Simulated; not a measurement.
**Geometry relaxation of CH₇FSi (part 1 of 2)**

System: CH₇FSi.
Method: RKS B3LYP/def2-SVP.

The input holds or restrains some coordinates. It belongs to a series of runs on one base structure; here: pulled along the bonds that form and break, towards end B. Figures and captions count atoms from 1; the log counts them from 0 in places.

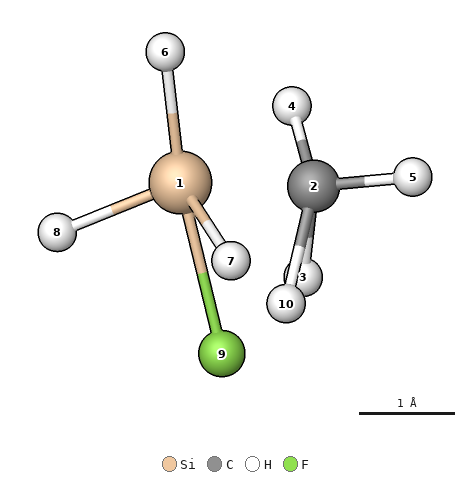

*The input geometry (ball-and-stick view, seen at a tilt; atoms are numbered from 1 in the order of the input).*

Bond lengths as drawn: C–H 1.11 to 1.35 Å, F–Si 1.89 Å and H–Si 1.46 Å.

## The input
```yaml
crystal:
  periodic: [false, false, false]
  atoms:
    - { symbol: Si, position_ang: [0.0, 0.0, 0.0] }
    - { symbol: C, position_ang: [0.0, 0.0, 2.22] }
    - { symbol: H, position_ang: [-0.9996, -0.3092, 2.5905] }
    - { symbol: H, position_ang: [0.7676, -0.7111, 2.5905] }
    - { symbol: H, position_ang: [0.232, 1.0203, 2.5905] }
    - { symbol: H, position_ang: [1.3768, 0.0, -0.4862] }
    - { symbol: H, position_ang: [-0.6877, 1.1914, -0.4862] }
    - { symbol: H, position_ang: [-0.6877, -1.1914, -0.4862] }
    - { symbol: F, position_ang: [-1.7638, 0.3257, 0.596] }
    - { symbol: H, position_ang: [-1.2268, 0.2266, 1.6943] }
basis:
  gaussian: { orbitals: def2-SVP }
hamiltonian:
  xc: b3lyp
relax:
  f_tol: 0.15
  max_steps: 25
  restrain:
    - { distance: [0, 8], at: 1.59, k: 30.0 }
    - { distance: [9, 1], at: 1.11, k: 30.0 }
    - { distance: [0, 1], at: 3.07, k: 30.0 }
    - { distance: [9, 8], at: 2.12, k: 30.0 }
```

Launched with:
```bash
dft run input.yaml --threads 1 --pin off --max-ram 2048MiB --backend cpu --events-out ev --progress --plain --runs-dir out
```

## Log
```
The last accepted step is kept in [file] (removed where the run ends without a failure and the disk answers)
Engine: dft, aarch64-unknown-linux-gnu
Functional definition: B3LYP
  parameter a0 = 0.2
  parameter ax = 0.72
  parameter ac = 0.81
  exchange = (1 - a0 - ax)*slater_x + ax*b88_x + a0*exact_x
  correlation = (1 - ac)*vwn_rpa_c + ac*lyp_c
862 factors; integrals over basis functions are off by at most 4.6e-4 eV
mean field evaluation 1: about -11732.9336 eV, gradient 4.6e1 eV
mean field evaluation 2: about -11730.3433 eV, gradient 5.7e1 eV
mean field evaluation 4: about -11737.4133 eV, gradient 2.7e0 eV
mean field evaluation 8: about -11737.4333 eV, gradient 1.6e-2 eV
mean field -11737.43327874 eV, -431.3427170758 hartree, gradient 2.3e-5 eV, S^2 0.000000; 0 other end points of the search recorded, 0 dependent functions left out
the calculation of the forces begins
reference -11737.43351461 eV, -431.3427257437 hartree; 18, 18 occupied and 63, 63 virtual orbitals, 862 factors
relax step   1: F+E_penalty+E_count = -11737.43327874 eV  Δ(F+E_penalty+E_count) = +0.000e0 eV  max|allowed force component| = 3.812e0 eV/Å  E_restraint = 25.05293548 eV  max|allowed force component, restraints' pulls added| = 2.362e1 eV/Å  Δτ_max = 0.0000 Å  (23 SCF iters, accepted)
  distance Si 0 - F 8 = 1.8900 Å
  distance H 9 - C 1 = 1.3538 Å
  distance Si 0 - C 1 = 2.2200 Å
  distance H 9 - F 8 = 1.2266 Å
these checks for a lower state are left out or cut short: starts, cluster_reference, orbital_swaps, neighbouring_geometries, increment
862 factors; integrals over basis functions are off by at most 6.2e-4 eV
mean field evaluation 16: about -11736.5625 eV, gradient 1.4e0 eV
mean field -11736.57929976 eV, -431.3113339271 hartree, gradient 7.5e-5 eV, S^2 0.000000; 0 other end points of the search recorded, 0 dependent functions left out
[... from here on the field's lines of each further geometry are left out, up to the last ...]
relax step   2: F+E_penalty+E_count = -11736.57929976 eV  Δ(F+E_penalty+E_count) = +8.540e-1 eV  max|allowed force component| = 3.011e0 eV/Å  E_restraint = 10.72251440 eV  max|allowed force component, restraints' pulls added| = 1.637e1 eV/Å  Δτ_max = 0.1947 Å  (29 SCF iters, accepted)
relax step   3: F+E_penalty+E_count = -11736.50430415 eV  Δ(F+E_penalty+E_count) = +7.500e-2 eV  max|allowed force component| = 4.064e0 eV/Å  E_restraint = 2.15134513 eV  max|allowed force component, restraints' pulls added| = 6.502e0 eV/Å  Δτ_max = 0.1948 Å  (28 SCF iters, accepted)
relax step   4: F+E_penalty+E_count = -11738.12415515 eV  Δ(F+E_penalty+E_count) = -1.620e0 eV  max|allowed force component| = 3.338e0 eV/Å  E_restraint = 0.15212990 eV  max|allowed force component, restraints' pulls added| = 3.087e0 eV/Å  Δτ_max = 0.1949 Å  (28 SCF iters, accepted)
relax step   5: F+E_penalty+E_count = -11739.50109622 eV  Δ(F+E_penalty+E_count) = -1.377e0 eV  max|allowed force component| = 1.911e0 eV/Å  E_restraint = 0.05460548 eV  max|allowed force component, restraints' pulls added| = 1.828e0 eV/Å  Δτ_max = 0.1950 Å  (27 SCF iters, accepted)
relax step   6: F+E_penalty+E_count = -11740.48856725 eV  Δ(F+E_penalty+E_count) = -9.875e-1 eV  max|allowed force component| = 1.414e0 eV/Å  E_restraint = 0.04087315 eV  max|allowed force component, restraints' pulls added| = 9.637e-1 eV/Å  Δτ_max = 0.1914 Å  (25 SCF iters, accepted)
relax step   7: F+E_penalty+E_count = -11740.93416622 eV  Δ(F+E_penalty+E_count) = -4.456e-1 eV  max|allowed force component| = 1.781e0 eV/Å  E_restraint = 0.03362664 eV  max|allowed force component, restraints' pulls added| = 1.050e0 eV/Å  Δτ_max = 0.1998 Å  (26 SCF iters, accepted)
relax step   8: F+E_penalty+E_count = -11741.34753345 eV  Δ(F+E_penalty+E_count) = -4.134e-1 eV  max|allowed force component| = 1.813e0 eV/Å  E_restraint = 0.05852909 eV  max|allowed force component, restraints' pulls added| = 9.373e-1 eV/Å  Δτ_max = 0.1948 Å  (26 SCF iters, accepted)
relax step   9: F+E_penalty+E_count = -11741.61130478 eV  Δ(F+E_penalty+E_count) = -2.638e-1 eV  max|allowed force component| = 1.913e0 eV/Å  E_restraint = 0.06428500 eV  max|allowed force component, restraints' pulls added| = 5.385e-1 eV/Å  Δτ_max = 0.1949 Å  (26 SCF iters, accepted)
relax step  10: F+E_penalty+E_count = -11741.77146119 eV  Δ(F+E_penalty+E_count) = -1.602e-1 eV  max|allowed force component| = 1.761e0 eV/Å  E_restraint = 0.04728545 eV  max|allowed force component, restraints' pulls added| = 4.103e-1 eV/Å  Δτ_max = 0.2000 Å  (26 SCF iters, accepted)
relax step  11: F+E_penalty+E_count = -11741.88019205 eV  Δ(F+E_penalty+E_count) = -1.087e-1 eV  max|allowed force component| = 1.665e0 eV/Å  E_restraint = 0.06536843 eV  max|allowed force component, restraints' pulls added| = 1.109e0 eV/Å  Δτ_max = 0.1949 Å  (26 SCF iters, accepted)
relax step  12: F+E_penalty+E_count = -11741.96382831 eV  Δ(F+E_penalty+E_count) = -8.364e-2 eV  max|allowed force component| = 1.251e0 eV/Å  E_restraint = 0.03394399 eV  max|allowed force component, restraints' pulls added| = 4.970e-1 eV/Å  Δτ_max = 0.2000 Å  (24 SCF iters, accepted)
relax step  13: F+E_penalty+E_count = -11742.01926038 eV  Δ(F+E_penalty+E_count) = -5.543e-2 eV  max|allowed force component| = 1.010e0 eV/Å  E_restraint = 0.01945961 eV  max|allowed force component, restraints' pulls added| = 2.021e-1 eV/Å  Δτ_max = 0.2000 Å  (24 SCF iters, accepted)
the calculation of the forces begins
reference -11742.04547277 eV, -431.5122120802 hartree; 18, 18 occupied and 63, 63 virtual orbitals, 862 factors
relax step  14: F+E_penalty+E_count = -11742.04523633 eV  Δ(F+E_penalty+E_count) = -2.598e-2 eV  max|allowed force component| = 8.505e-1 eV/Å  E_restraint = 0.01501043 eV  max|allowed force component, restraints' pulls added| = 7.926e-2 eV/Å  Δτ_max = 0.2000 Å  (25 SCF iters, accepted)
```

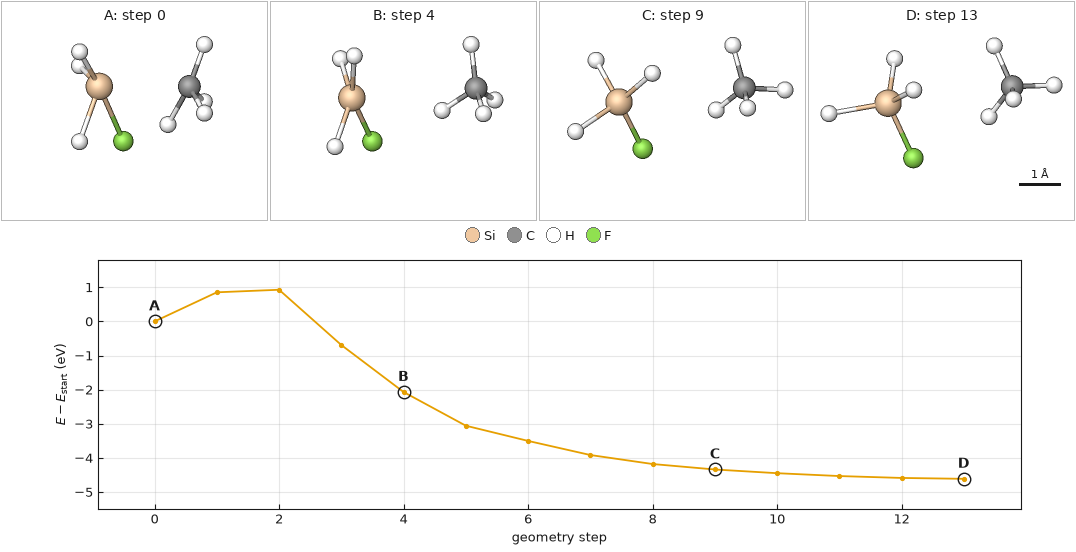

*Frames of the restrained relaxation (ball-and-stick view, seen at a tilt) above the curves, on which the letters mark them (the first geometry is step 0 here and step 1 in the log).*

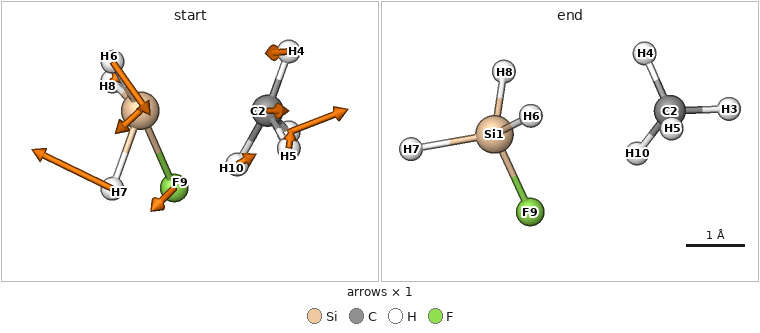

*Before (left) and after (right) the restrained relaxation, at one scale (ball-and-stick view, seen at a tilt). The orange arrows give the displacements, at true length.*

The largest move after the best rigid fit is that of H7, 1.58 Å. Largest moves by element: H 1.58 Å, F 0.73 Å, Si 0.63 Å, C 0.46 Å. Distances before and after: Si1–F9 1.890 → 1.614 Å, C2–H10 1.354 → 1.103 Å, Si1–H7 1.459 → 1.494 Å, Si1–H6 1.460 → 1.483 Å. Among the angles that change: H6–Si1–F9 170.0° → 110.7°, H3–C2–H10 50.2° → 108.7°, H7–Si1–F9 61.6° → 106.8°. After 13 geometry steps the energy has fallen by 4.612 eV. Largest force component: 3.8 eV/Å at the start, 0.85 eV/Å at the end. (Atoms are counted from 1 in the order of the input.)

```
  distance Si 0 - F 8 = 1.6137 Å
  distance H 9 - C 1 = 1.1032 Å
  distance Si 0 - C 1 = 3.0890 Å
  distance H 9 - F 8 = 2.1257 Å
862 factors; integrals over basis functions are off by at most 6.9e-4 eV
mean field -11742.04523633 eV, -431.5122033911 hartree, gradient 1.1e-5 eV, S^2 0.000000; 1 other end points of the search recorded, 0 dependent functions left out
the calculation of the forces begins
reference -11742.04547277 eV, -431.5122120802 hartree; 18, 18 occupied and 63, 63 virtual orbitals, 862 factors
Total energy: -11742.04547277 eV, -431.5122120802 hartree
Atom 0 at    -0.369412     0.297123    -0.440775 Å, force     0.571930    -0.178666    -0.850532 eV/Å
Atom 1 at    -0.187886    -0.201772     2.602302 Å, force    -0.156703    -0.056311     0.495278 eV/Å
Atom 2 at    -0.445060    -0.555985     3.614686 Å, force     0.023693     0.014536    -0.079206 eV/Å
Atom 3 at     0.491641    -0.928658     2.136185 Å, force    -0.047570     0.003341    -0.004711 eV/Å
Atom 4 at     0.317095     0.771508     2.685797 Å, force    -0.014899    -0.033401     0.012203 eV/Å
Atom 5 at     0.752589     0.984456     0.242365 Å, force    -0.020670     0.016925    -0.036829 eV/Å
Atom 6 at    -0.383273     0.700096    -1.879719 Å, force    -0.006499    -0.024037     0.079257 eV/Å
Atom 7 at    -0.261598    -1.183491    -0.344379 Å, force     0.032280     0.059860    -0.009758 eV/Å
Atom 8 at    -1.784836     0.753748     0.185298 Å, force    -0.631282     0.278073     0.140102 eV/Å
Atom 9 at    -1.118460    -0.084726     2.021441 Å, force     0.249720    -0.080319     0.254194 eV/Å
Dipole moment:     0.234852    -0.077290    -0.039497 e Å
```

## Trajectory as extended XYZ (Å, eV, eV/Å), 14 frames, from step=1 to step=14
```
10
Properties=species:S:1:pos:R:3:forces:R:3 step=1 energy=-11737.43328
Si    0.0000    0.0000    0.0000   -0.5893   0.4448   0.7058
C     0.0000    0.0000    2.2200    2.1574   0.7785  -1.4300
H    -0.9996   -0.3092    2.5905    0.0449  -0.7253   1.5306
H     0.7676   -0.7111    2.5905   -0.7112  -0.0285   0.0059
H     0.2320    1.0203    2.5905   -0.0907  -0.3797   0.0257
H     1.3768    0.0000   -0.4862    1.0100  -0.2215   0.3481
H    -0.6877    1.1914   -0.4862    1.7127   1.3354  -1.4367
H    -0.6877   -1.1914   -0.4862    0.5565  -0.9612  -0.3411
F    -1.7638    0.3257    0.5960   -2.8277  -0.4085   3.8117
H    -1.2268    0.2266    1.6943   -1.2625   0.1659  -3.2200
```

Time and hardware: the B3LYP/def2-SVP relaxation behind this (10 atoms in its input) took 44 s of wall time on one thread of Arm Neoverse V1, with a peak memory of 0.15 GiB. The host was shared, so the time is rough. The program was a development build.
